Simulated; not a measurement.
## CO: a changed input and its effect

System: CO.
Method of run A: RKS r2SCAN-D4/def2-TZVPP.

The geometry comes from this level: PBE0-D4/def2-TZVP. Text and figures count atoms from 1; the logs count them from 0 in places.

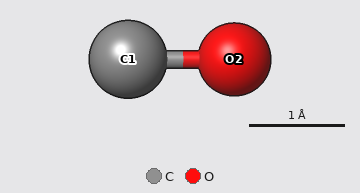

Fig. 1: The input geometry (ball-and-stick view, seen on its broad side; atoms are numbered from 1 in the order of the input).

Input file, run A:
```yaml
crystal:
  periodic: [false, false, false]
  atoms:
    - {symbol: C, position_ang: [0.479925, -0.155065, 0.247237]}
    - {symbol: O, position_ang: [-0.479925, 0.155065, -0.247237]}
basis:
  gaussian: {orbitals: def2-TZVPP}
hamiltonian: {xc: r2scan, dispersion: d4}
output: {forces: true, orbitals: {seedname: orbitals}}
```

Hardware: 2 CPU threads, shared host.

Output (run A):
```
Functional definition: r2SCAN
  parameter k0 = 0.174
  parameter k1 = 0.065
  parameter a1 = 4.9479
  exchange = r2scan_x(k0 = k0, k1 = k1, a1 = a1)
  correlation = r2scan_c
331 factors; their error is unknown
mean field evaluation 1: about -3081.2157 eV, gradient 3.5e1 eV
mean field evaluation 2: about -3075.1040 eV, gradient 6.9e1 eV
mean field evaluation 4: about -3083.0076 eV, gradient 7.9e-1 eV
mean field evaluation 8: about -3083.0108 eV, gradient 9.3e-3 eV
mean field -3083.01080029 eV, -113.2985571710 hartree, gradient 6.8e-6 eV, S^2 0.000000; 0 other end points of the search recorded, 0 dependent functions left out
the calculation of the forces begins
reference -3083.01080623 eV, -113.2985573891 hartree; 7, 7 occupied and 55, 55 virtual orbitals, 331 factors
Total energy: -3083.01314631 eV, -113.2986433855 hartree
Atom 0 at     0.479925    -0.155065     0.247237 Å, force     0.423627    -0.136875     0.218234 eV/Å
Atom 1 at    -0.479925     0.155065    -0.247237 Å, force    -0.423627     0.136875    -0.218234 eV/Å
Dipole moment:    -0.033911     0.010957    -0.017469 e Å
```

The input of run B differs as follows (lines with − go, lines with + come):
```diff
-hamiltonian: {xc: r2scan, dispersion: d4}
+hamiltonian: {xc: pbe, dispersion: d4}
```

How does run B compare with run A?

The total energies belong to different models, so their difference says nothing on which is more stable or more accurate. The largest force goes from 0.496 to 1.568 eV/Å. The HOMO goes from −9.44 to −8.99 eV. The LUMO goes from −1.58 to −1.89 eV. The dipole moment goes from 0.19 to 0.25 D.

Output (run B):
```
Functional definition: PBE
  parameter kappa = 0.804
  parameter beta = 0.06672455060314922
  exchange = pbe_x(kappa = kappa, mu = beta*pi^2/3)
  correlation = pbe_c(beta = beta)
331 factors; their error is unknown
mean field evaluation 1: about -3079.1215 eV, gradient 3.7e1 eV
mean field evaluation 2: about -3071.5386 eV, gradient 7.6e1 eV
mean field evaluation 4: about -3081.2499 eV, gradient 1.2e0 eV
mean field evaluation 8: about -3081.2527 eV, gradient 1.9e-2 eV
mean field -3081.25265573 eV, -113.2339465502 hartree, gradient 3.7e-6 eV, S^2 0.000000; 0 other end points of the search recorded, 0 dependent functions left out
the calculation of the forces begins
reference -3081.25267667 eV, -113.2339473197 hartree; 7, 7 occupied and 55, 55 virtual orbitals, 331 factors
Total energy: -3081.26329279 eV, -113.2343374549 hartree
Atom 0 at     0.479925    -0.155065     0.247237 Å, force     1.340140    -0.433003     0.690383 eV/Å
Atom 1 at    -0.479925     0.155065    -0.247237 Å, force    -1.340140     0.433003    -0.690383 eV/Å
Dipole moment:    -0.044695     0.014441    -0.023025 e Å
```

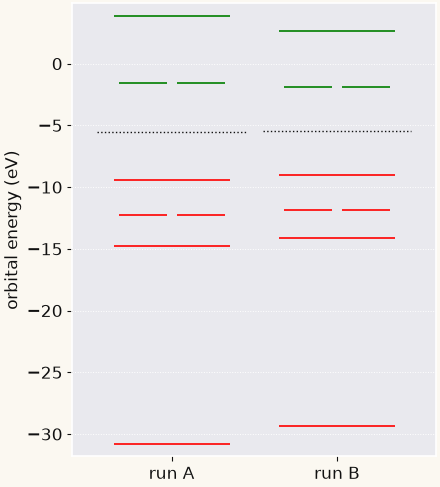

Fig. 2: The five highest filled and three lowest empty orbital energies of the two runs; the dotted lines part filled from empty levels. The HOMO–LUMO gap is 7.85 eV in run A and 7.10 eV in run B.

The two runs side by side:

| quantity | run A | run B |
| --- | --- | --- |
| outcome | converged | converged |
| total energy (hartree) | −113.298643 | −113.234337 |
| HOMO (eV) | −9.44 | −8.99 |
| LUMO (eV) | −1.58 | −1.89 |
| dipole moment (D) | 0.19 | 0.25 |
| largest force (eV/Å) | 0.496 | 1.568 |
| basis functions | 62 | 62 |

Run times: of two timed runs behind this (inputs of 2 atoms), the shorter took 0.3 s of wall time and the longer 0.7 s, on 2 threads (processor not recorded). For example: r2SCAN-D4/def2-TZVPP single point, 0.7 s. The program was a development build.
